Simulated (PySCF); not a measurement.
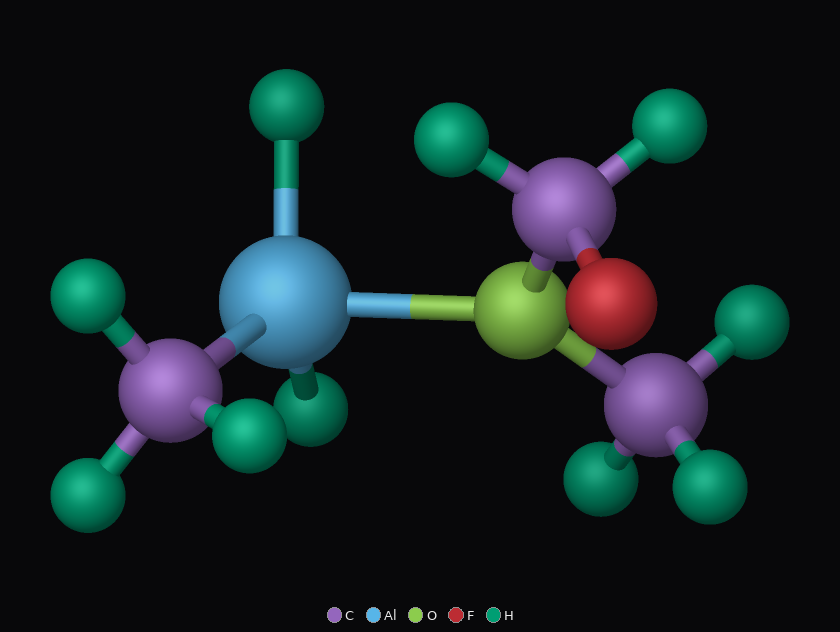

Ball-and-stick drawing of a structure.

The geometry was computed by an optimisation with GFN2-xTB. No frequency run is at hand to confirm it as a minimum.

Description:

It has 16 atoms: 3 carbon, 10 hydrogen, 1 aluminium, 1 fluorine and 1 oxygen (C₃H₁₀AlFO). SMILES: `[CH3][AlH2-][O+](C)CF`. Among its groups: C–F bond. This geometry has C1 symmetry. Coordination, clear cases only: 3 C tetrahedral; 1 O trigonal planar.

The parts below concern this one geometry. Atoms keep their numbers from picture to picture.

**Electronic properties**

No frequency run is at hand to confirm it as a minimum. Properties computed with PBE0/def2-SVPD, gas phase (PySCF 2.14.0). Excitations: vertical, linear response.

Computed properties:

- dipole moment: 3.87 D
- HOMO energy (Kohn–Sham orbital): −7.29 eV
- LUMO energy (Kohn–Sham orbital): 0.26 eV
- HOMO–LUMO gap: 7.55 eV
- mean static polarisability: 74.2 bohr³
- lowest vertical singlet excitation: 6.40 eV
- its oscillator strength: 0.018
- brightest of the 6 lowest singlets: 7.18 eV
- its oscillator strength: 0.09

**NMR shielding**

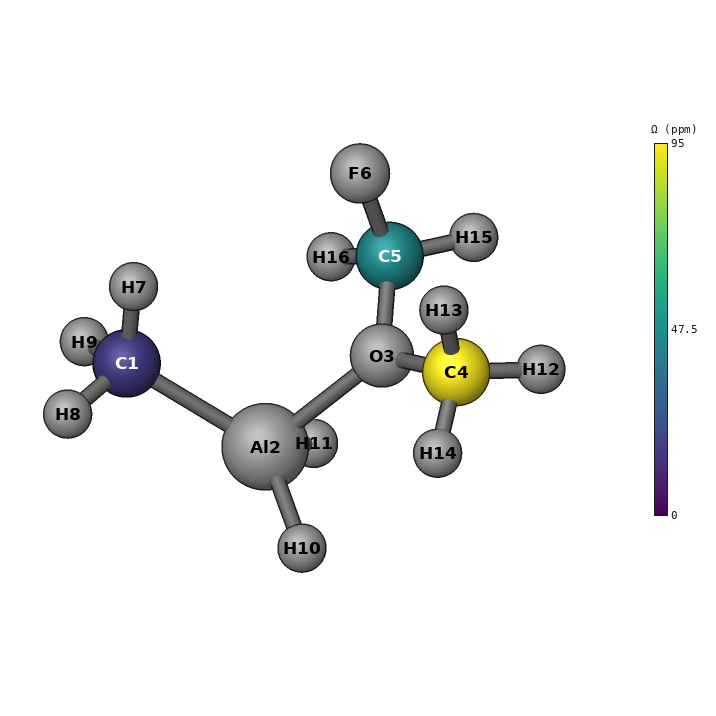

The C atoms are coloured by the span of their shielding tensor. No frequency run is at hand to confirm it as a minimum. Properties computed with GIAO PBE0/pcSseg-1 NMR shielding, non-relativistic, gas phase (PySCF 2.14.0). Principal shieldings σ11 ≤ σ22 ≤ σ33, span Ω = σ33 − σ11, skew κ = 3(σiso − σ22)/Ω.

Question: Which C atom has the most anisotropic shielding?

Answer: C4, with a span of 94 ppm.

Give the shielding tensors of the C atoms.

```tsv
atom	σ11	σ22	σ33	σiso	Ω	κ
C1	192.3	198.1	209.2	199.9	16.8	0.31
C4	91.1	107.2	185.3	127.9	94.2	0.66
C5	58.1	79.8	103.6	80.5	45.5	0.05
```

Shieldings and span in ppm.

**Quadrupole coupling**

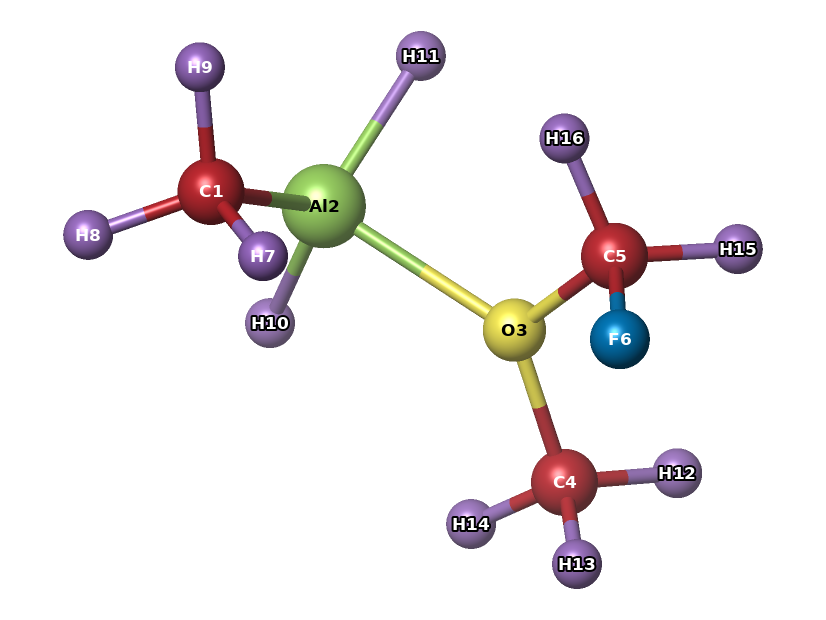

No frequency run is at hand to confirm it as a minimum. Electric field gradients from the ground-state density, PBE0/pcSseg-1 (PySCF 2.14.0), non-relativistic apart from any core potentials.

Give the largest field-gradient component, the quadrupole coupling constant and the asymmetry for 27Al at Al2 (Q = 146.6 mb), 17O at O3 (Q = −25.6 mb), 2H at H7 (Q = 2.86 mb), 2H at H8 (Q = 2.86 mb), 2H at H9 (Q = 2.86 mb), 2H at H10 (Q = 2.86 mb).

```tsv
atom	V_zz (a.u.)	e²qQ/h (MHz)	η
Al2	1.055	36.3	0.09
O3	−1.910	11.49	0.79
H7	0.311	0.209	0.04
H8	0.312	0.210	0.04
H9	0.309	0.208	0.04
H10	0.120	0.080	0.10
```

The geometry is semi-empirical. Around Al such bond lengths and angles can be off by a tenth of an ångström or more and by several degrees, and values that hang on the shape move with them.

Wall-clock times with 16 atoms in the input: PBE0/pcSseg-1 NMR shielding, 50 s; TDDFT PBE0/def2-SVPD, 80 s. They ran on one thread (processor not recorded). This isn't a like-for-like benchmark.
